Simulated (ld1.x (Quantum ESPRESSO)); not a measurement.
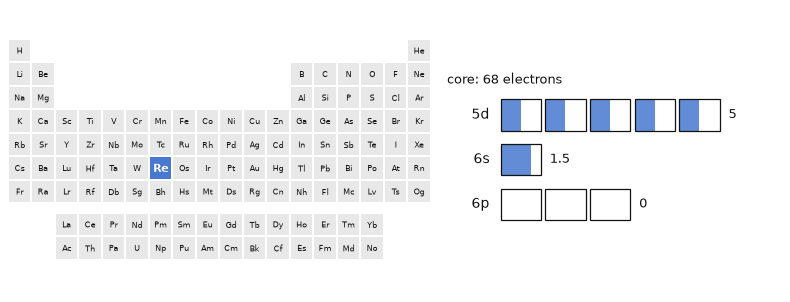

Left, the place of rhenium in the periodic table; right, the valence shells of the reference configuration: a box for each of the 2l + 1 orbitals, shaded by the share of the shell that is filled, with the electron count at the right.

**Run report: Re, pseudopotential generation**

System: rhenium (Re, Z = 75), core [Xe] 4f14, reference valence 5d5 6s1.5 6p0 (an ion of charge +0.5), valence charge 7.
Method: RRKJ potential, PBE, fully relativistic, made with ld1.x (Quantum ESPRESSO) 7.5.

### Outcome

- outcome: ended with an error
- hardware: 1 CPU thread, shared host

### Diagnosis

The generator stopped with the message “compute_phi: phi has nodes before r_c”. In words: the RRKJ expansion in Bessel functions gave a pseudo-wave with a node inside its radius.

### Input
```
 &input
   title='Re', zed=75., rel=2, dft='PBE', iswitch=3,
   config='[Xe] 4f14 5d5 6s1.5 6p0', rel_dist='average',
   nld=5, rlderiv=3.30, eminld=-3.0, emaxld=5.0, deld=0.02
 /
 &inputp
   pseudotype=2, tm=.false., lloc=1,
   nlcc=.false.,
   file_pseudopw='Re.UPF', file_wfcaegen='ae.wfc', file_wfcncgen='nc.wfc', file_beta='beta', file_chi='chi'
 /
3
6S  1  0   1.50   0.00  2.35  2.35  0.0
5D  3  2   5.00   0.00  2.30  2.30  0.0
6P  2  1   0.00   0.00  3.05  3.05  0.0
 &test
   configts(1)='5d5 6s1.5 6p0'
 /
```

Run as:
```bash
ld1.x < Re.in > Re.out
```

### Log
```
     Program LD1 v.7.5
     --------------------------- All-electron run ----------------------------

     Re
     dirac relativistic calculation

     atomic number is 75.00
     dft =PBE   lsd =0 sic =0 latt =0  beta=0.20 tr2=1.0E-14
     Exchange-correlation= PBE
                           (   1   4   3   4   0   0   0)
     mesh =1275 r(mesh) = 100.23444 a.u. xmin = -7.00 dx = 0.01250
     1 Ry =  13.60569312 eV, c = 137.03599908

     n l j   nl                  e(Ry)          e(Ha)          e(eV)
     Spin orbit split results
     1 0 0.5 1S 1( 2.00)     -5260.0767     -2630.0384    -71566.9897
     2 0 0.5 2S 1( 2.00)      -911.5574      -455.7787    -12402.3703
     2 1 0.5 2P 1( 2.00)      -872.1230      -436.0615    -11865.8385
     2 1 1.5 2P 1( 4.00)      -766.2953      -383.1477    -10425.9789
     3 0 0.5 3S 1( 2.00)      -211.2358      -105.6179     -2874.0092
     3 1 0.5 3P 1( 2.00)      -193.6606       -96.8303     -2634.8871
     3 1 1.5 3P 1( 4.00)      -170.6781       -85.3390     -2322.1933
     4 0 0.5 4S 1( 2.00)       -44.2975       -22.1487      -602.6976
     4 1 0.5 4P 1( 2.00)       -36.9689       -18.4844      -502.9869
     4 1 1.5 4P 1( 4.00)       -31.6076       -15.8038      -430.0429
     3 2 1.5 3D 1( 4.00)      -141.2143       -70.6072     -1921.3189
     3 2 2.5 3D 1( 6.00)      -136.2265       -68.1133     -1853.4560
     5 0 0.5 5S 1( 2.00)        -6.5256        -3.2628       -88.7852
     5 1 0.5 5P 1( 2.00)        -4.3131        -2.1565       -58.6826
     5 1 1.5 5P 1( 4.00)        -3.5067        -1.7534       -47.7116
     4 2 1.5 4D 1( 4.00)       -19.5903        -9.7951      -266.5390
     4 2 2.5 4D 1( 6.00)       -18.5998        -9.2999      -253.0638
     4 3 2.5 4F 1( 6.00)        -3.4778        -1.7389       -47.3176
     4 3 3.5 4F 1( 8.00)        -3.2932        -1.6466       -44.8062
     5 2 1.5 5D 1( 2.00)        -0.7041        -0.3520        -9.5796
     5 2 2.5 5D 1( 3.00)        -0.6376        -0.3188        -8.6756
     6 0 0.5 6S 1( 1.50)        -0.6779        -0.3390        -9.2238
     6 1 0.5 6P 1( 0.00)        -0.3336        -0.1668        -4.5387
     6 1 1.5 6P 1( 0.00)        -0.2823        -0.1411        -3.8408
     Averaged results
     1 0     1S 1( 2.00)     -5260.0767     -2630.0384    -71566.9897
     2 0     2S 1( 2.00)      -911.5574      -455.7787    -12402.3703
     2 1     2P 1( 6.00)      -801.5712      -400.7856    -10905.9321
     3 0     3S 1( 2.00)      -211.2358      -105.6179     -2874.0092
     3 1     3P 1( 6.00)      -178.3389       -89.1695     -2426.4246
     4 0     4S 1( 2.00)       -44.2975       -22.1487      -602.6976
     4 1     4P 1( 6.00)       -33.3947       -16.6973      -454.3576
     3 2     3D 1(10.00)      -138.2216       -69.1108     -1880.6012
     5 0     5S 1( 2.00)        -6.5256        -3.2628       -88.7852
     5 1     5P 1( 6.00)        -3.7755        -1.8878       -51.3686
     4 2     4D 1(10.00)       -18.9960        -9.4980      -258.4539
     4 3     4F 1(14.00)        -3.3723        -1.6862       -45.8825
     5 2     5D 1( 5.00)        -0.6642        -0.3321        -9.0372
     6 0     6S 1( 1.50)        -0.6779        -0.3390        -9.2238
     6 1     6P 1( 0.00)        -0.2994        -0.1497        -4.0734

     final scf error:  5.7E-15 reached in  26 iterations

     Etot =  -33435.289394 Ry,  -16717.644697 Ha, -454910.286972 eV

     Ekin =   37821.018962 Ry,   18910.509481 Ha,  514581.177603 eV
     Encl =  -83637.609616 Ry,  -41818.804808 Ha,-1137947.649970 eV
     Eh   =   13046.944356 Ry,    6523.472178 Ha,  177512.721097 eV
     Exc  =    -665.643097 Ry,    -332.821548 Ha,   -9056.535702 eV

     normalization and overlap integrals

     s(1S/1S) =  1.000000  <r> =   0.0180  <r2> =    0.0004  r(max) =   0.0112
     s(2S/2S) =  1.000000  <r> =   0.0756  <r2> =    0.0068  r(max) =   0.0644
     s(2P/2P) =  1.000000  <r> =   0.0625  <r2> =    0.0049  r(max) =   0.0483
     s(2P/2P) =  1.000000  <r> =   0.0705  <r2> =    0.0061  r(max) =   0.0547
     s(3S/3S) =  1.000000  <r> =   0.1969  <r2> =    0.0445  r(max) =   0.1818
     s(3P/3P) =  1.000000  <r> =   0.1870  <r2> =    0.0408  r(max) =   0.1708
     s(3P/3P) =  1.000000  <r> =   0.2019  <r2> =    0.0473  r(max) =   0.1841
     s(4S/4S) =  1.000000  <r> =   0.4404  <r2> =    0.2192  r(max) =   0.4148
     s(4P/4P) =  1.000000  <r> =   0.4450  <r2> =    0.2256  r(max) =   0.4148
     s(4P/4P) =  1.000000  <r> =   0.4784  <r2> =    0.2605  r(max) =   0.4415
     s(3D/3D) =  1.000000  <r> =   0.1765  <r2> =    0.0366  r(max) =   0.1451
     s(3D/3D) =  1.000000  <r> =   0.1811  <r2> =    0.0384  r(max) =   0.1488
     s(5S/5S) =  1.000000  <r> =   1.0367  <r2> =    1.2078  r(max) =   0.9347
     s(5P/5P) =  1.000000  <r> =   1.1375  <r2> =    1.4661  r(max) =   1.0075
     s(5P/5P) =  1.000000  <r> =   1.2400  <r2> =    1.7443  r(max) =   1.0860
     s(4D/4D) =  1.000000  <r> =   0.4934  <r2> =    0.2822  r(max) =   0.4361
     s(4D/4D) =  1.000000  <r> =   0.5048  <r2> =    0.2952  r(max) =   0.4471
     s(4F/4F) =  1.000000  <r> =   0.5761  <r2> =    0.4128  r(max) =   0.4148
     s(4F/4F) =  1.000000  <r> =   0.5850  <r2> =    0.4262  r(max) =   0.4200
     s(5D/5D) =  1.000000  <r> =   1.8460  <r2> =    4.0921  r(max) =   1.3945
     s(5D/5D) =  1.000000  <r> =   1.9246  <r2> =    4.4632  r(max) =   1.4298
     s(6S/6S) =  1.000000  <r> =   2.9609  <r2> =    9.9569  r(max) =   2.5093
     s(6P/6P) =  1.000000  <r> =   3.8694  <r2> =   17.2304  r(max) =   3.1425
     s(6P/6P) =  1.000000  <r> =   4.2675  <r2> =   20.9216  r(max) =   3.5167

     ------------------------ End of All-electron run ------------------------

     --------------------- Generating NC pseudopotential ---------------------

      Generating local pot.: lloc=1, j= 0.50, matching radius rcloc =   3.0500

      Generating local pot.: lloc=1, j= 1.50, matching radius rcloc =   3.0500

     Fully relativistic calculation: |psi|^2

     Wfc 6S LC norm =  0.99994364 SC norm =  0.00005452 missing  0.00000184

     Wfc 5D LC norm =  0.99984998 SC norm =  0.00014998 missing  0.00000004

     Wfc 5D LC norm =  0.99986140 SC norm =  0.00013735 missing  0.00000125

      Wfc   6S  rcut= 2.357  Estimated cut-off energy=       21.97 Ry
     l=   0 Node at 0.73713214
      This function has    1 nodes for 0 < r <    2.357

 %%%%%%%%%%%%%%%%%%%%%%%%%%%%%%%%%%%%%%%%%%%%%%%%%%%%%%%%%%%%%%%%%%%%%%%%%%%%%%
     Error in routine compute_phi (1):
     phi has nodes before r_c
 %%%%%%%%%%%%%%%%%%%%%%%%%%%%%%%%%%%%%%%%%%%%%%%%%%%%%%%%%%%%%%%%%%%%%%%%%%%%%%

     stopping ...
```

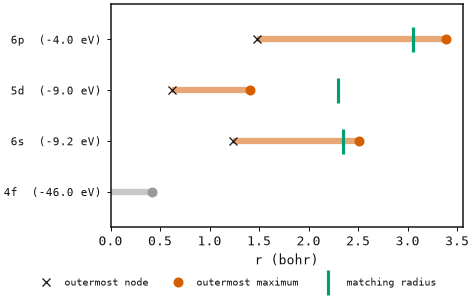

Outer shells of the all-electron reference atom: each bar runs from the outermost node (or the nucleus) to the outermost maximum of u(r); the tick is the radius chosen for the pseudo-wave. Shells without a tick have no pseudo-wave of their own. Levels, nodes and maxima are from ld1.x, scalar-relativistic.

- Radii against the shells: 6s: 2.35 bohr, between node and maximum; 5d: 2.30 bohr, outside the maximum; 6p: 3.05 bohr, between node and maximum.

Cost: the calculation behind this lasted 0.14 s of wall time on one thread (processor not recorded).
